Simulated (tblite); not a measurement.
C5H9NOSi: geometry relaxation (part 1 of 4)

The run: geometry relaxation of C5H9NOSi. Method and program: GFN2-xTB geometry optimisation, gas phase (tblite 0.8.0).

It belongs to a series of runs on one base structure; here: H on C replaced by CH2NH2.

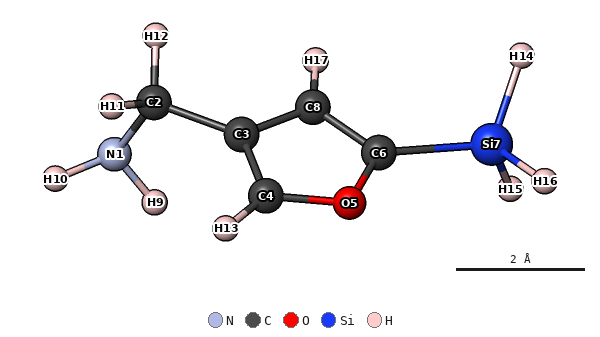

**Figure 1.** The structure as given in the input (ball-and-stick view, seen at a tilt; atoms are numbered from 1 in the order of the input).

Input file:
```
{"job": {"kind": "relax", "xc": "GFN2-xTB", "basis": "xTB"}, "charge": 0, "multiplicity": 1}
N     -2.852000     0.475500     0.530500
C     -2.071200    -0.745100     0.445600
C     -0.669600    -0.426800     0.037900
C     -0.151500    -0.344600    -1.252000
O      1.124300    -0.029000    -1.105800
C      1.437200     0.111700     0.157100
Si     3.109500     0.561300     0.779100
C      0.329200    -0.125300     0.942900
H     -2.288300     1.322700     0.306700
H     -3.719400     0.415100    -0.065400
H     -2.581100    -1.407900    -0.308100
H     -2.101800    -1.195900     1.480700
H     -0.672100    -0.523700    -2.156800
H      3.558000    -0.282300     1.903500
H      3.193900     1.966100     1.206900
H      4.095300     0.333400    -0.282500
H      0.252800    -0.093200     2.019200
```

The first line tells a small driver script what to run in tblite; the rest is the geometry in Å.

Launch command:
```bash
OMP_NUM_THREADS=1 python <driver script> task.json out
```

Log:
```
step      E/eV     max force
  0    -652.16542    2.623
  1    -652.42061    0.882
  2    -652.47414    0.500
  3    -652.51305    0.431
  4    -652.53020    0.303
  5    -652.54257    0.224
  6    -652.54842    0.188
  7    -652.55389    0.210
  8    -652.55778    0.159
  9    -652.56059    0.103
 10    -652.56240    0.098
 11    -652.56389    0.088
 12    -652.56525    0.090
 13    -652.56640    0.082
 14    -652.56734    0.077
 15    -652.56826    0.082
 16    -652.56931    0.095
 17    -652.57048    0.083
 18    -652.57182    0.085
 19    -652.57331    0.093
 20    -652.57474    0.092
 21    -652.57591    0.093
 22    -652.57687    0.079
 23    -652.57788    0.083
 24    -652.57917    0.103
 25    -652.58086    0.130
 26    -652.58299    0.127
 27    -652.58554    0.125
 28    -652.58831    0.126
 29    -652.59101    0.162
 30    -652.59346    0.145
 31    -652.59587    0.120
 32    -652.59866    0.148
 33    -652.59588    0.503
 34    -652.60418    0.194
 35    -652.60708    0.171
 36    -652.59703    0.929
 37    -652.61798    0.172
 38    -652.62249    0.165
 39    -652.60442    1.156
 40    -652.63182    0.157
 41    -652.63713    0.205
 42    -652.63302    1.073
 43    -652.65349    0.209
 44    -652.65952    0.216
 45    -652.67172    0.441
 46    -652.67755    0.157
 47    -652.68212    0.168
 48    -652.68806    0.144
 49    -652.69275    0.148
 50    -652.69618    0.130
 51    -652.69927    0.168
 52    -652.70118    0.233
 53    -652.70323    0.111
 54    -652.70575    0.105
 55    -652.70841    0.079
 56    -652.70936    0.072
 57    -652.71004    0.074
 58    -652.71058    0.068
 59    -652.71114    0.051
 60    -652.71160    0.058
 61    -652.71199    0.061
 62    -652.71230    0.047
 63    -652.71256    0.034
 64    -652.71273    0.032
 65    -652.71285    0.030
 66    -652.71296    0.030
 67    -652.71307    0.027
 68    -652.71319    0.028
 69    -652.71332    0.031
 70    -652.71345    0.023
 71    -652.71355    0.018
 72    -652.71360    0.013
 73    -652.71362    0.010
 74    -652.71364    0.009
```

Trajectory as extended XYZ (Å, eV, eV/Å), 48 of the 75 frames kept, from step=0 to step=74:
```
17
Properties=species:S:1:pos:R:3:forces:R:3 step=0 energy=-652.16542
N    -2.8520    0.4755    0.5305   -1.1750   1.1990  -0.5830
C    -2.0712   -0.7451    0.4456   -0.5860  -0.4820  -0.1780
C    -0.6696   -0.4268    0.0379   -1.6490  -0.8080  -0.6440
C    -0.1515   -0.3446   -1.2520   -0.8110  -0.1890   2.4380
O     1.1243   -0.0290   -1.1058    1.0330   0.2370  -2.3990
C     1.4372    0.1117    0.1571   -0.1080   0.0690   1.6690
Si    3.1095    0.5613    0.7791    1.2840   0.1530   0.0800
C     0.3292   -0.1253    0.9429    0.6600   0.1410   0.2040
H    -2.2883    1.3227    0.3067   -0.7680  -0.9460   0.0070
H    -3.7194    0.4151   -0.0654    1.4090   0.4230   0.7430
H    -2.5811   -1.4079   -0.3081    0.6690   0.0910   0.7630
H    -2.1018   -1.1959    1.4807    0.1670   0.0350  -0.9940
H    -0.6721   -0.5237   -2.1568    0.3100   0.0400  -0.5570
H     3.5580   -0.2823    1.9035   -0.2870   0.0670  -0.0770
H     3.1939    1.9661    1.2069   -0.1350  -0.0780  -0.0350
H     4.0953    0.3334   -0.2825   -0.0840   0.0550  -0.0770
H     0.2528   -0.0932    2.0192    0.0700  -0.0080  -0.3610
17
Properties=species:S:1:pos:R:3:forces:R:3 step=2 energy=-652.47414
N    -2.8730    0.4950    0.5255   -0.0790  -0.1480   0.4570
C    -2.0930   -0.7489    0.4426   -0.3860   0.3090   0.0750
C    -0.7024   -0.4453    0.0388    0.0430  -0.1590   0.0340
C    -0.1681   -0.3505   -1.2159    0.0430  -0.0800   0.2580
O     1.1407   -0.0237   -1.1437   -0.3290   0.0040   0.3640
C     1.4409    0.1143    0.1825    0.1580   0.0450  -0.2300
Si    3.1429    0.5656    0.7813    0.3970   0.0680   0.0020
C     0.3350   -0.1254    0.9413   -0.0800  -0.0980  -0.1050
H    -2.3067    1.3030    0.3044   -0.1590  -0.0200  -0.1760
H    -3.6919    0.4279   -0.0536   -0.0690   0.3250  -0.2100
H    -2.5656   -1.4088   -0.2892    0.0730  -0.2650   0.1660
H    -2.0977   -1.1956    1.4536   -0.0130  -0.0980  -0.3730
H    -0.6580   -0.5206   -2.1617    0.3980   0.0910   0.0510
H     3.5501   -0.2811    1.9025   -0.1460  -0.0390   0.0800
H     3.1902    1.9648    1.2061   -0.0620   0.0530   0.0040
H     4.0947    0.3347   -0.2869    0.1360   0.0110  -0.2670
H     0.2550   -0.0933    2.0117    0.0750   0.0020  -0.1310
17
Properties=species:S:1:pos:R:3:forces:R:3 step=3 energy=-652.51305
N    -2.8791    0.4945    0.5374   -0.2660   0.0550   0.3340
C    -2.1103   -0.7405    0.4440    0.1940   0.0860  -0.0610
C    -0.7089   -0.4541    0.0438    0.0280   0.0010   0.0600
C    -0.1711   -0.3544   -1.2050    0.1070  -0.0500  -0.0730
O     1.1352   -0.0223   -1.1407   -0.2300  -0.0170   0.3110
C     1.4473    0.1164    0.1805   -0.0530   0.0040   0.0160
Si    3.1626    0.5686    0.7821   -0.0440  -0.0050  -0.1000
C     0.3322   -0.1286    0.9367    0.2410  -0.0240   0.0110
H    -2.3157    1.2977    0.2989   -0.0330   0.0720  -0.1190
H    -3.6875    0.4400   -0.0568   -0.1820   0.2550  -0.1980
H    -2.5595   -1.4163   -0.2797   -0.1170  -0.2660  -0.0230
H    -2.0969   -1.1980    1.4362   -0.0890  -0.1960   0.0470
H    -0.6428   -0.5171   -2.1599    0.2950   0.0580   0.0330
H     3.5441   -0.2819    1.9045   -0.0880  -0.0670   0.1160
H     3.1876    1.9659    1.2060   -0.0230   0.0940   0.0160
H     4.0981    0.3353   -0.2952    0.1970   0.0040  -0.2880
H     0.2576   -0.0932    2.0067    0.0630  -0.0050  -0.0820
17
Properties=species:S:1:pos:R:3:forces:R:3 step=5 energy=-652.54257
N    -2.8977    0.5002    0.5589   -0.0890   0.0160  -0.0850
C    -2.1174   -0.7344    0.4422    0.0920  -0.1340   0.0380
C    -0.7108   -0.4595    0.0505   -0.0090   0.1170   0.0090
C    -0.1715   -0.3604   -1.1966    0.1090   0.0200  -0.0060
O     1.1259   -0.0209   -1.1289    0.1530   0.0100  -0.0460
C     1.4521    0.1188    0.1822   -0.0690  -0.0160   0.1270
Si    3.1765    0.5703    0.7766   -0.1000  -0.0450  -0.1360
C     0.3378   -0.1333    0.9353    0.1230  -0.0100   0.1180
H    -2.3266    1.2945    0.2901   -0.0530   0.0170   0.0280
H    -3.6904    0.4623   -0.0669   -0.1000   0.1260  -0.0360
H    -2.5597   -1.4329   -0.2719   -0.1130  -0.0130  -0.0340
H    -2.1008   -1.2095    1.4249   -0.1080  -0.1200   0.1550
H    -0.6164   -0.5117   -2.1588    0.0980  -0.0060  -0.1210
H     3.5345   -0.2852    1.9109   -0.0710   0.0050   0.0020
H     3.1844    1.9709    1.2064    0.0100   0.0100  -0.0200
H     4.1098    0.3364   -0.3153    0.0740   0.0320  -0.1110
H     0.2631   -0.0935    2.0001    0.0500  -0.0100   0.1180
17
Properties=species:S:1:pos:R:3:forces:R:3 step=6 energy=-652.54842
N    -2.9030    0.5015    0.5617    0.0020  -0.0520  -0.1660
C    -2.1165   -0.7359    0.4426   -0.0530  -0.1010   0.0610
C    -0.7103   -0.4577    0.0521    0.0110   0.0880  -0.0100
C    -0.1692   -0.3612   -1.1956    0.0600   0.0300   0.0190
O     1.1269   -0.0205   -1.1266    0.1790   0.0110  -0.0550
C     1.4518    0.1190    0.1845    0.0280  -0.0070   0.0600
Si    3.1766    0.5696    0.7726   -0.0100  -0.0260  -0.0950
C     0.3412   -0.1346    0.9375   -0.0350  -0.0220   0.1030
H    -2.3296    1.2946    0.2889   -0.0660  -0.0120   0.0620
H    -3.6936    0.4694   -0.0701   -0.0500   0.0780   0.0090
H    -2.5624   -1.4367   -0.2714   -0.0630   0.0570   0.0030
H    -2.1040   -1.2144    1.4263   -0.0930  -0.0640   0.0900
H    -0.6092   -0.5107   -2.1609    0.0830  -0.0080  -0.0910
H     3.5312   -0.2859    1.9124   -0.0740   0.0370  -0.0520
H     3.1841    1.9722    1.2061    0.0140  -0.0380  -0.0410
H     4.1139    0.3373   -0.3217    0.0170   0.0410  -0.0470
H     0.2652   -0.0937    2.0012    0.0490  -0.0120   0.1510
17
Properties=species:S:1:pos:R:3:forces:R:3 step=8 energy=-652.55778
N    -2.9106    0.4994    0.5580    0.0560  -0.0940  -0.1160
C    -2.1188   -0.7416    0.4459   -0.0940   0.0430  -0.0020
C    -0.7092   -0.4515    0.0542   -0.0370  -0.0480   0.0140
C    -0.1621   -0.3605   -1.1939    0.0110   0.0420  -0.0110
O     1.1356   -0.0198   -1.1231    0.0240  -0.0160   0.0590
C     1.4529    0.1185    0.1904    0.0530  -0.0270   0.0070
Si    3.1781    0.5678    0.7620    0.1120   0.0220   0.0030
C     0.3440   -0.1374    0.9450   -0.0990   0.0160   0.0160
H    -2.3376    1.2941    0.2906   -0.0170  -0.0180   0.0830
H    -3.7017    0.4841   -0.0749   -0.0060  -0.0370   0.0160
H    -2.5696   -1.4395   -0.2700    0.0060   0.0730   0.0250
H    -2.1140   -1.2250    1.4322   -0.0530   0.0460  -0.0440
H    -0.5921   -0.5094   -2.1676    0.0850   0.0040   0.0400
H     3.5217   -0.2845    1.9111   -0.0530   0.0540  -0.1000
H     3.1843    1.9715    1.2029    0.0220  -0.0790  -0.0690
H     4.1207    0.3410   -0.3342   -0.0460   0.0410   0.0180
H     0.2715   -0.0949    2.0110    0.0360  -0.0210   0.0620
17
Properties=species:S:1:pos:R:3:forces:R:3 step=9 energy=-652.56059
N    -2.9123    0.4965    0.5538    0.0200  -0.0350  -0.0400
C    -2.1216   -0.7429    0.4470   -0.0300   0.0560  -0.0400
C    -0.7100   -0.4504    0.0550   -0.0010  -0.0640   0.0190
C    -0.1590   -0.3592   -1.1930   -0.0090   0.0300   0.0200
O     1.1395   -0.0200   -1.1207   -0.0370  -0.0230   0.0930
C     1.4542    0.1175    0.1932    0.0070  -0.0370   0.0390
Si    3.1813    0.5676    0.7581    0.0660   0.0210   0.0110
C     0.3432   -0.1379    0.9483   -0.0470   0.0280  -0.0330
H    -2.3410    1.2935    0.2932    0.0150  -0.0030   0.0770
H    -3.7049    0.4887   -0.0763   -0.0120  -0.0760  -0.0090
H    -2.5722   -1.4388   -0.2690    0.0060   0.0350  -0.0020
H    -2.1191   -1.2278    1.4335   -0.0390   0.0710  -0.0640
H    -0.5838   -0.5089   -2.1693    0.0700   0.0060   0.0580
H     3.5168   -0.2827    1.9082   -0.0250   0.0300  -0.0730
H     3.1849    1.9693    1.2000    0.0290  -0.0470  -0.0640
H     4.1222    0.3434   -0.3385   -0.0340   0.0330   0.0060
H     0.2747   -0.0959    2.0160    0.0210  -0.0250   0.0030
17
Properties=species:S:1:pos:R:3:forces:R:3 step=11 energy=-652.56389
N    -2.9141    0.4929    0.5476   -0.0470   0.0530   0.0460
C    -2.1250   -0.7420    0.4458    0.0410   0.0100  -0.0510
C    -0.7110   -0.4524    0.0567    0.0300  -0.0150   0.0210
C    -0.1564   -0.3564   -1.1900   -0.0070  -0.0060   0.0570
O     1.1423   -0.0212   -1.1140   -0.0260  -0.0100   0.0510
C     1.4558    0.1147    0.1991   -0.0340  -0.0230   0.0570
Si    3.1867    0.5682    0.7539   -0.0560  -0.0050  -0.0190
C     0.3407   -0.1371    0.9515    0.0270   0.0010  -0.0020
H    -2.3436    1.2929    0.3003    0.0290   0.0280   0.0490
H    -3.7088    0.4892   -0.0786   -0.0070  -0.0780  -0.0410
H    -2.5749   -1.4367   -0.2687   -0.0050  -0.0200  -0.0550
H    -2.1267   -1.2269    1.4316   -0.0200   0.0590  -0.0340
H    -0.5714   -0.5080   -2.1686    0.0230   0.0000   0.0230
H     3.5107   -0.2798    1.9018    0.0240  -0.0280   0.0040
H     3.1874    1.9654    1.1935    0.0350   0.0420  -0.0380
H     4.1224    0.3477   -0.3433    0.0040   0.0140  -0.0370
H     0.2790   -0.0984    2.0208   -0.0110  -0.0240  -0.0320
17
Properties=species:S:1:pos:R:3:forces:R:3 step=13 energy=-652.56640
N    -2.9179    0.4929    0.5451   -0.0320   0.0290   0.0320
C    -2.1261   -0.7402    0.4416   -0.0130  -0.0150  -0.0070
C    -0.7108   -0.4550    0.0598    0.0060   0.0430   0.0140
C    -0.1547   -0.3547   -1.1848    0.0200  -0.0320   0.0240
O     1.1433   -0.0228   -1.1055    0.0300   0.0060  -0.0260
C     1.4560    0.1111    0.2066   -0.0320   0.0030   0.0160
Si    3.1877    0.5685    0.7496   -0.0410  -0.0070  -0.0110
C     0.3390   -0.1368    0.9553    0.0260  -0.0460   0.0200
H    -2.3440    1.2943    0.3097   -0.0250   0.0260   0.0180
H    -3.7116    0.4838   -0.0829    0.0350  -0.0160  -0.0400
H    -2.5768   -1.4356   -0.2723    0.0130  -0.0080  -0.0570
H    -2.1338   -1.2217    1.4275   -0.0040   0.0090   0.0070
H    -0.5604   -0.5075   -2.1659   -0.0220  -0.0080  -0.0050
H     3.5078   -0.2792    1.8967    0.0480  -0.0420   0.0310
H     3.1919    1.9651    1.1854    0.0310   0.0720  -0.0240
H     4.1221    0.3521   -0.3491    0.0000   0.0020  -0.0410
H     0.2814   -0.1022    2.0228   -0.0390  -0.0180   0.0490
17
Properties=species:S:1:pos:R:3:forces:R:3 step=14 energy=-652.56734
N    -2.9202    0.4937    0.5452   -0.0090  -0.0060   0.0080
C    -2.1267   -0.7397    0.4397   -0.0330  -0.0050   0.0130
C    -0.7105   -0.4551    0.0614   -0.0200   0.0410   0.0020
C    -0.1536   -0.3549   -1.1825    0.0220  -0.0320  -0.0100
O     1.1441   -0.0233   -1.1026    0.0300   0.0050  -0.0310
C     1.4554    0.1098    0.2097    0.0010   0.0140  -0.0100
Si    3.1870    0.5684    0.7478    0.0070   0.0040   0.0120
C     0.3389   -0.1378    0.9574   -0.0020  -0.0510   0.0420
H    -2.3446    1.2956    0.3138   -0.0510   0.0150   0.0100
H    -3.7119    0.4811   -0.0857    0.0480   0.0160  -0.0350
H    -2.5772   -1.4354   -0.2752    0.0260   0.0140  -0.0390
H    -2.1367   -1.2193    1.4260    0.0000  -0.0140   0.0130
H    -0.5568   -0.5075   -2.1647   -0.0310  -0.0080   0.0010
H     3.5080   -0.2801    1.8955    0.0470  -0.0260   0.0140
H     3.1945    1.9669    1.1817    0.0260   0.0510  -0.0270
H     4.1220    0.3539   -0.3524   -0.0180   0.0000  -0.0250
H     0.2813   -0.1041    2.0245   -0.0420  -0.0160   0.0630
17
Properties=species:S:1:pos:R:3:forces:R:3 step=16 energy=-652.56931
N    -2.9252    0.4943    0.5456    0.0150  -0.0510  -0.0300
C    -2.1294   -0.7387    0.4366   -0.0120   0.0140   0.0280
C    -0.7110   -0.4531    0.0645   -0.0120  -0.0020  -0.0080
C    -0.1503   -0.3570   -1.1784   -0.0050  -0.0050  -0.0300
O     1.1469   -0.0242   -1.0976   -0.0070  -0.0080   0.0170
C     1.4544    0.1078    0.2156    0.0290   0.0070   0.0000
Si    3.1867    0.5688    0.7452    0.0790   0.0250   0.0460
C     0.3386   -0.1426    0.9638   -0.0260  -0.0130   0.0020
H    -2.3493    1.2990    0.3227   -0.0690  -0.0040   0.0040
H    -3.7097    0.4771   -0.0937    0.0320   0.0610  -0.0370
H    -2.5764   -1.4339   -0.2833    0.0380   0.0500   0.0090
H    -2.1425   -1.2158    1.4237    0.0030  -0.0510   0.0030
H    -0.5513   -0.5079   -2.1622   -0.0370  -0.0090   0.0140
H     3.5113   -0.2831    1.8935    0.0400   0.0180  -0.0290
H     3.2014    1.9729    1.1721    0.0170  -0.0130  -0.0320
H     4.1203    0.3575   -0.3604   -0.0520  -0.0040   0.0120
H     0.2785   -0.1091    2.0316   -0.0340  -0.0170   0.0300
```

The GFN2-xTB geometry optimisation behind this (17 atoms in its input) took 1.5 s on one thread of Intel Xeon at 2.7 GHz, with a peak memory of 0.18 GiB. The host was shared, so the time is rough.
